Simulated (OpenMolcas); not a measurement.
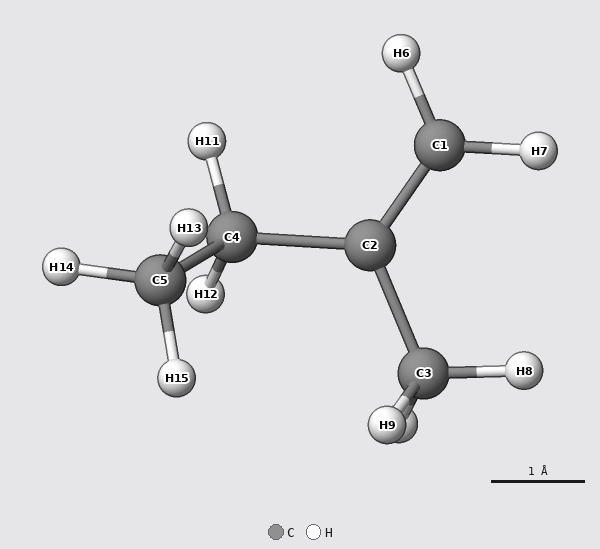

*The structure as given in the input (ball-and-stick view, seen at a tilt; atoms are numbered from 1 in the order of the input).*

**Run report: C₅H₁₀, excited-state calculation (part 1 of 4)**

C₅H₁₀, SMILES C=C(C)CC, computed with CASPT2/ANO-XS-VDZP (OpenMolcas 26.06).

The geometry comes from this level: GFN2-xTB.

## Input
```
&GATEWAY
 Coord
 15
 bohr
 C     -1.40100515     0.82596149     3.19082146
 C     -1.02270088     0.03454419     0.84956417
 C     -2.78016507     0.70091832    -1.26912117
 C      1.21146562    -1.58034016     0.15412606
 C      3.15731661    -0.12502428    -1.41343955
 H     -0.13288554     0.34081211     4.70725108
 H     -2.99342067     1.99069419     3.69260044
 H     -4.39782733     1.75961848    -0.57733023
 H     -1.80820334     1.84367350    -2.67823325
 H     -3.45341780    -1.00677049    -2.20179550
 H      2.11889321    -2.26923982     1.87307764
 H      0.56485804    -3.21684299    -0.92887598
 H      3.75998807     1.56348381    -0.40776510
 H      4.80598927    -1.30043393    -1.76555222
 H      2.37111496     0.43894558    -3.22532786
 Basis = ANO-XS-VDZP
 Group = NoSym
 RICD

&SEWARD

&RASSCF
 FileOrb = $CurrDir/step2.RasOrb
 Spin = 1
 Nactel = 6 0 0
 Inactive = 17
 Ras2 = 6
 CIRoot = 3 3 1
 OrbListing = Nothing

&CASPT2
 Multistate = all
 Imaginary = 0.2

&RASSI
 NrOfJobIphs = 1 all
 IphNames
 JOBMIX
 EJob
```

Run as:
```bash
export MOLCAS_MEM=1860
pymolcas step3.input > step3.log
```

## The program's output
```
--- Start Module: gateway ---

                                              &GATEWAY

                       available to each process: 1.9 GB of memory, 1 thread

++    Symmetry information:
      ---------------------

                    Character Table for C1

                             E
                    a        1  x, y, xy, Rz, z, xz, Ry, yz, Rx, I
--

++    Basis set information:
      ----------------------

      Basis set label: C.ANO-XS...3S2P1D.

      Electronic valence basis set:
      ------------------
      Associated Effective Charge   6.000000 au
      Associated Actual Charge      6.000000 au
      Nuclear Model: Finite nucleus - Gaussian distribution
        Gaussian exponent, Xi/bohr**(-2):  6.80775E+08

      Shell  nPrim  nBasis  Cartesian Spherical Contaminant
         s       8       3        X
         p       4       2        X
         d       1       1                 X

      Basis set label: H.ANO-XS...2S1P.

      Electronic valence basis set:
      ------------------
      Associated Effective Charge   1.000000 au
      Associated Actual Charge      1.000000 au
      Nuclear Model: Finite nucleus - Gaussian distribution
        Gaussian exponent, Xi/bohr**(-2):  2.12482E+09

      Shell  nPrim  nBasis  Cartesian Spherical Contaminant
         s       4       2        X
         p       1       1        X
--

++    Molecular structure info:
      -------------------------

                    ************************************************
                    **** Cartesian Coordinates / bohr, angstrom ****
                    ************************************************

     Center  Label                x              y              z                     x              y              z
        1      C1              -1.401005       0.825961       3.190821             -0.741380       0.437080       1.688510
        2      C2              -1.022701       0.034544       0.849564             -0.541190       0.018280       0.449570
        3      C3              -2.780165       0.700918      -1.269121             -1.471200       0.370910      -0.671590
        4      C4               1.211466      -1.580340       0.154126              0.641080      -0.836280       0.081560
        5      C5               3.157317      -0.125024      -1.413440              1.670780      -0.066160      -0.747960
        6      H6              -0.132886       0.340812       4.707251             -0.070320       0.180350       2.490970
        7      H7              -2.993421       1.990694       3.692600             -1.584050       1.053430       1.954040
        8      H8              -4.397827       1.759618      -0.577330             -2.327230       0.931150      -0.305510
        9      H9              -1.808203       1.843673      -2.678233             -0.956860       0.975630      -1.417260
       10      H10             -3.453418      -1.006770      -2.201795             -1.827470      -0.532760      -1.165140
       11      H11              2.118893      -2.269240       1.873078              1.121270      -1.200830       0.991190
       12      H12              0.564858      -3.216843      -0.928876              0.298910      -1.702280      -0.491540
       13      H13              3.759988       1.563484      -0.407765              1.989700       0.827360      -0.215780
       14      H14              4.805989      -1.300434      -1.765552              2.543220      -0.688160      -0.934290
       15      H15              2.371115       0.438946      -3.225328              1.254740       0.232280      -1.706770

                    ***************************************
                    *    InterNuclear Distances / bohr    *
                    ***************************************

               1 C1            2 C2            3 C3            4 C4            5 C5            6 H6
    1 C1       0.000000
    2 C2       2.500188        0.000000
    3 C3       4.669990        2.832236        0.000000
    4 C4       4.672987        2.843059        4.812784        0.000000
    5 C5       6.548427        4.755964        5.996390        2.891633        0.000000
    6 H6       2.035450        3.970808        6.546357        5.121431        6.964574        0.000000
    7 H7       2.035724        3.974055        5.131051        6.553942        8.269188        3.454604
    8 H8       4.904246        4.050110        2.053351        6.569210        7.831421        6.937546
    9 H9       5.970540        4.041697        2.058202        5.372572        5.489250        7.720794
   10 H10      6.054058        4.037761        2.058969        5.257422        6.715712        7.783112
   11 H11      4.868922        4.027979        6.534220        2.062232        4.059209        4.462669
   12 H12      6.097606        4.031713        5.162732        2.066189        4.063863        6.701469
   13 H13      6.334794        5.176161        6.652786        4.085868        2.055639        6.543148
   14 H14      8.222772        6.526456        7.861399        4.084619        2.055162        8.305622
   15 H15      7.452895        5.318484        5.516435        4.104024        2.054048        8.318982

               7 H7            8 H8            9 H9           10 H10          11 H11          12 H12
    7 H7       0.000000
    8 H8       4.500896        0.000000
    9 H9       6.481811        3.335717        0.000000
   10 H10      6.628748        3.344205        3.325471        0.000000
   11 H11      6.898801        8.043870        7.283720        7.017768        0.000000
   12 H12      7.819069        7.036832        5.856663        4.759337        3.341245        0.000000
   13 H13      7.912271        8.161934        6.019825        7.864984        4.752390        5.773382
   14 H14     10.072425        9.771695        7.380104        8.276131        4.625873        4.728620
   15 H15      8.890664        7.387466        4.442890        6.087930        5.778548        4.679855

              13 H13          14 H14          15 H15
   13 H13      0.000000
   14 H14      3.337623        0.000000
   15 H15      3.336497        3.329414        0.000000

                    *******************************************
                    *    InterNuclear Distances / angstrom    *
                    *******************************************

               1 C1            2 C2            3 C3            4 C4            5 C5            6 H6
    1 C1       0.000000
    2 C2       1.323043        0.000000
    3 C3       2.471252        1.498755        0.000000
    4 C4       2.472838        1.504482        2.546816        0.000000
    5 C5       3.465278        2.516748        3.173153        1.530186        0.000000
    6 H6       1.077114        2.101261        3.464183        2.710144        3.685494        0.000000
    7 H7       1.077259        2.102979        2.715235        3.468197        4.375866        1.828098
    8 H8       2.595215        2.143226        1.086587        3.476276        4.144210        3.671191
    9 H9       3.159474        2.138774        1.089154        2.843043        2.904786        4.085668
   10 H10      3.203670        2.136691        1.089559        2.782108        3.553802        4.118646
   11 H11      2.576523        2.131515        3.457760        1.091286        2.148041        2.361543
   12 H12      3.226714        2.133491        2.732000        1.093380        2.150504        3.546265
   13 H13      3.352229        2.739107        3.520503        2.162148        1.087798        3.462485
   14 H14      4.351303        3.453652        4.160073        2.161487        1.087545        4.395146
   15 H15      3.943902        2.814420        2.919172        2.171756        1.086956        4.402216

               7 H7            8 H8            9 H9           10 H10          11 H11          12 H12
    7 H7       0.000000
    8 H8       2.381771        0.000000
    9 H9       3.430027        1.765186        0.000000
   10 H10      3.507782        1.769677        1.759763        0.000000
   11 H11      3.650688        4.256633        3.854379        3.713643        0.000000
   12 H12      4.137673        3.723731        3.099212        2.518532        1.768111        0.000000
   13 H13      4.186994        4.319110        3.185554        4.161970        2.514856        3.055142
   14 H14      5.330098        5.170959        3.905383        4.379540        2.447906        2.502278
   15 H15      4.704737        3.909278        2.351076        3.221594        3.057876        2.476473

              13 H13          14 H14          15 H15
   13 H13      0.000000
   14 H14      1.766194        0.000000
   15 H15      1.765598        1.761850        0.000000

                    **************************************
                    *    Valence Bond Angles / degree    *
                    **************************************
                          Atom centers                 Phi
                      2 C2       1 C1       6 H6       121.87
                      2 C2       1 C1       7 H7       122.02
                      6 H6       1 C1       7 H7       116.11
                      1 C1       2 C2       3 C3       122.15
                      1 C1       2 C2       4 C4       121.85
                      3 C3       2 C2       4 C4       115.99
                      2 C2       3 C3       8 H8       110.99
                      2 C2       3 C3       9 H9       110.47
                      2 C2       3 C3      10 H10      110.28
                      8 H8       3 C3       9 H9       108.45
                      8 H8       3 C3      10 H10      108.82
                      9 H9       3 C3      10 H10      107.75
                      2 C2       4 C4       5 C5       112.06
                      2 C2       4 C4      11 H11      109.37
                      2 C2       4 C4      12 H12      109.40
                      5 C5       4 C4      11 H11      108.90
                      5 C5       4 C4      12 H12      108.97
                     11 H11      4 C4      12 H12      108.06
                      4 C4       5 C5      13 H13      110.21
                      4 C4       5 C5      14 H14      110.17
                      4 C4       5 C5      15 H15      111.03
                     13 H13      5 C5      14 H14      108.57
                     13 H13      5 C5      15 H15      108.56
                     14 H14      5 C5      15 H15      108.24

           ***************************************************************
           *              Valence Dihedral Angles / degree               *
           ***************************************************************
                    Atom centers                       Phi1     Phi2     Theta
           3 C3       2 C2       1 C1       6 H6        122.15   121.87   179.96
           3 C3       2 C2       1 C1       7 H7        122.15   122.02    -0.00
           4 C4       2 C2       1 C1       6 H6        121.85   121.87    -0.37
           4 C4       2 C2       1 C1       7 H7        121.85   122.02   179.66
           1 C1       2 C2       3 C3       8 H8        122.15   110.99    -4.09
           1 C1       2 C2       3 C3       9 H9        122.15   110.47   116.24
           1 C1       2 C2       3 C3      10 H10       122.15   110.28  -124.76
           4 C4       2 C2       3 C3       8 H8        115.99   110.99   176.23
           4 C4       2 C2       3 C3       9 H9        115.99   110.47   -63.44
           4 C4       2 C2       3 C3      10 H10       115.99   110.28    55.56
           1 C1       2 C2       4 C4       5 C5        121.85   112.06  -108.67
           1 C1       2 C2       4 C4      11 H11       121.85   109.37    12.19
           1 C1       2 C2       4 C4      12 H12       121.85   109.40   130.37
           3 C3       2 C2       4 C4       5 C5        115.99   112.06    71.02
           3 C3       2 C2       4 C4      11 H11       115.99   109.37  -168.13
           3 C3       2 C2       4 C4      12 H12       115.99   109.40   -49.95
           2 C2       4 C4       5 C5      13 H13       112.06   110.21    56.06
           2 C2       4 C4       5 C5      14 H14       112.06   110.17   175.85
           2 C2       4 C4       5 C5      15 H15       112.06   111.03   -64.26
          11 H11      4 C4       5 C5      13 H13       108.90   110.21   -65.07
          11 H11      4 C4       5 C5      14 H14       108.90   110.17    54.72
          11 H11      4 C4       5 C5      15 H15       108.90   111.03   174.61
          12 H12      4 C4       5 C5      13 H13       108.97   110.21   177.28
          12 H12      4 C4       5 C5      14 H14       108.97   110.17   -62.94
          12 H12      4 C4       5 C5      15 H15       108.97   111.03    56.96
--

            Nuclear Potential Energy            176.96954474 au

--- Stop Module: gateway /rc=_RC_ALL_IS_WELL_ ---

--- Start Module: seward ---

                                              &SEWARD

                       available to each process: 1.9 GB of memory, 1 thread

               SEWARD will generate:
                  Multipole Moment integrals up to order  2
                  Kinetic Energy integrals
                  Nuclear Attraction integrals (finite nuclei - Gaussian type)
                  One-Electron Hamiltonian integrals
                  Velocity integrals
                  Orbital angular momentum around ( -0.1310  -0.0226   0.2372 )
                  Velocity quadrupole around ( -0.1310  -0.0226   0.2372 )
                  RI decomposed two-electron repulsion integrals stored Cholesky style
                   - acCD auxiliary basis
                   - CD Threshold:   1.00E-04

                   Integrals are discarded if absolute value <: 1.00E-14
                   Integral cutoff threshold is set to       <: 1.00E-16

            Nuclear Potential Energy            176.96954474 au

      Basis set specifications :
      Symmetry species         a
      Basis functions          120

--- Stop Module: seward /rc=_RC_ALL_IS_WELL_ ---
--- Module seward spent 1 second ---

--- Start Module: rasscf ---

                                              &RASSCF

                       available to each process: 1.9 GB of memory, 1 thread

      Header of the ONEINT file:
      --------------------------

      OrdInt status: non-squared
```

Run time: the OpenMolcas run behind this (15 atoms in its input) needed 21 s of wall time on one thread of Arm Neoverse V1. The host was shared with other jobs, which can slow a run.
